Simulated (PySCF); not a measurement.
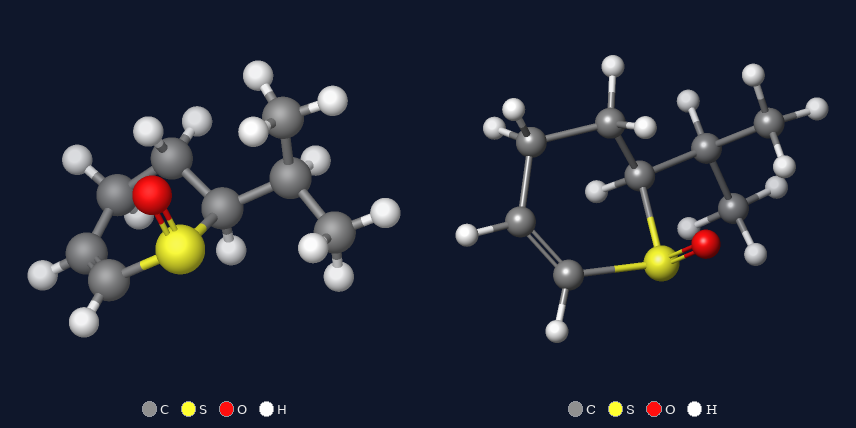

Two views of one molecule.

Computed geometry: GFN2-xTB optimisation. No frequency run is at hand to confirm it as a minimum.

Description:

The molecule is C₈H₁₄OS. As SMILES it reads `CC(C)[C@@H]1CCC=C[S@@]1=O`. Independent rings (smallest set): 1 of 6 members. Among its groups: alkene, sulfoxide. The point group is C1. Coordination: 6 C tetrahedral; 2 C trigonal planar; 1 S trigonal pyramidal.

More results for the same structure follow; atom numbers are the same in all pictures, views and colours differ.

**Geometry**

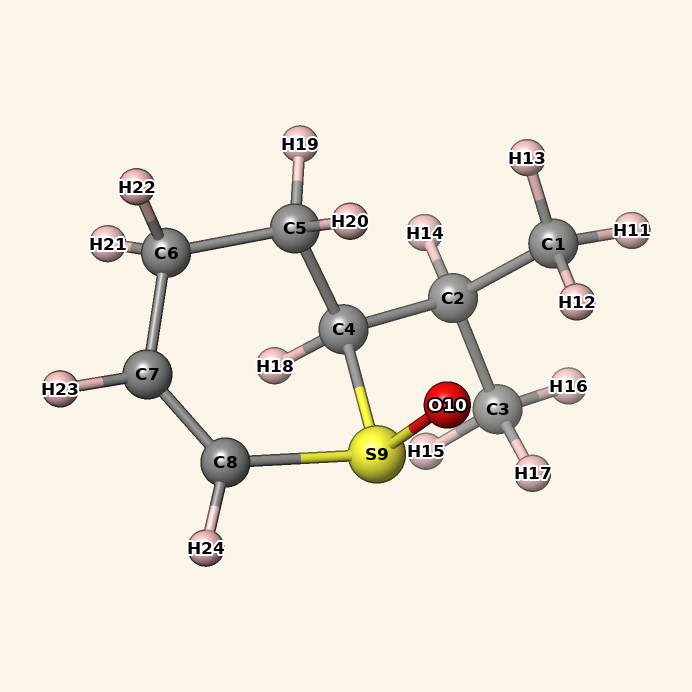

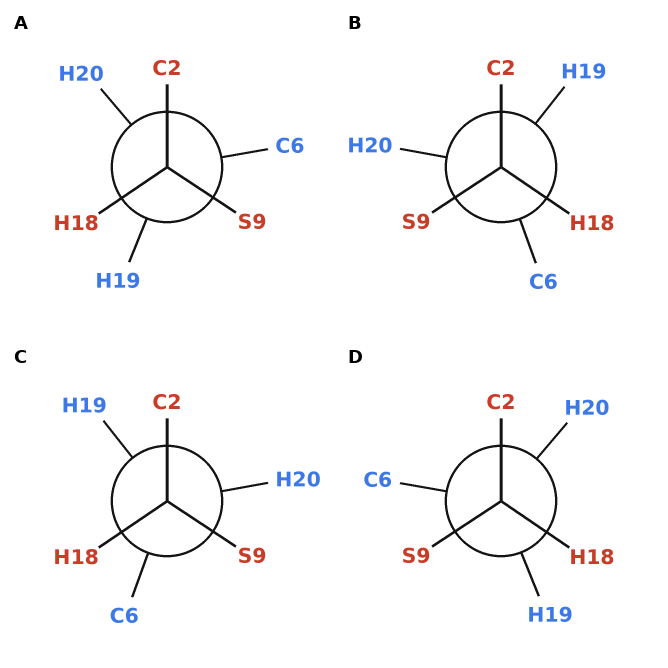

Distant atoms are faded towards the background colour. Bonds that would overlap in a projection are set slightly apart. No frequency run is at hand to confirm it as a minimum.

Which Newman projection shows the view along C4–C5, with C4 in front?

Answer. B. The torsion angle S9–C4–C5–C6 is −76°, synclinal (gauche).

**Electronic properties**

No frequency run is at hand to confirm it as a minimum. Properties computed with PBE0/pcSseg-1, gas phase (PySCF 2.14.0).

Give the HOMO–LUMO gap at this level.

Answer. 5.93 eV.

What is the dipole moment?

Answer. 3.91 D.

What is the HOMO energy (Kohn–Sham orbital)?

Answer. −6.50 eV.

**Ring current**

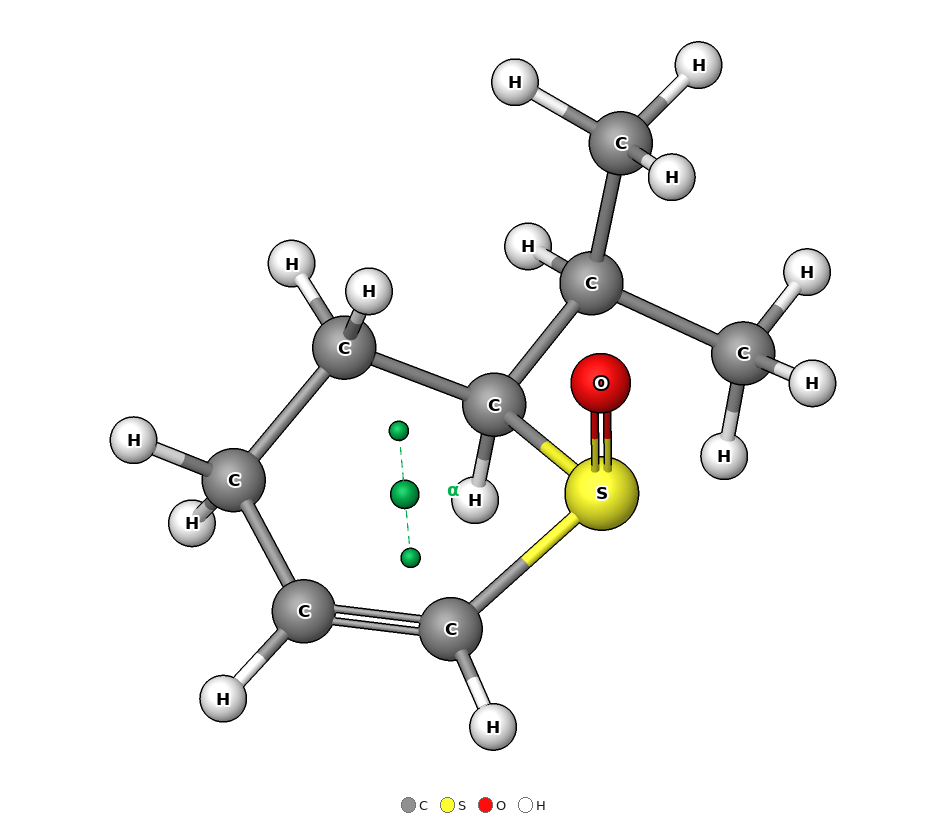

The small points mark where nucleus-independent chemical shifts (NICS) were computed: at the centre of each lettered ring and 1 Å above and below it. No frequency run is at hand to confirm it as a minimum. Method: GIAO PBE0/pcSseg-1 NMR shielding, non-relativistic, gas phase (PySCF 2.14.0).

Give NICS(0), NICS(1) and the out-of-plane component NICS(1)zz for each ring (means of the two sides).

```csv
ring,members,NICS(0),NICS(1),NICS(1)zz
α,C5S,−0.5,−2.3,2.5
```

Values in ppm.

What do the values say about the ring currents?

Answer. Ring α: weak, as in a non-aromatic ring. NICS is one index among several.

**NMR shielding**

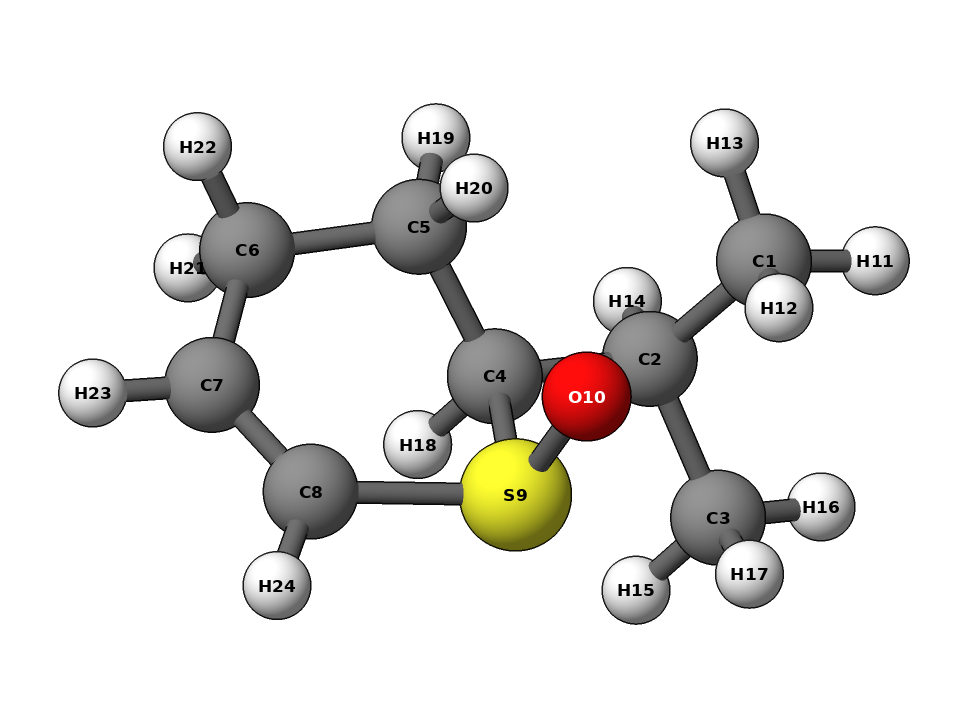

No frequency run is at hand to confirm it as a minimum. Method: GIAO PBE0/pcSseg-1 NMR shielding, non-relativistic, gas phase (PySCF 2.14.0). Principal shieldings σ11 ≤ σ22 ≤ σ33, span Ω = σ33 − σ11, skew κ = 3(σiso − σ22)/Ω.

Give the shielding tensors of the O atoms.

```tsv
atom	σ11	σ22	σ33	σiso	Ω	κ
O10	56.5	279.8	480.2	272.2	423.7	−0.05
```

Shieldings and span in ppm.

Timing: the PBE0/pcSseg-1 NMR shielding run behind this (24 atoms in its input) took 65 s on one thread (processor not recorded).
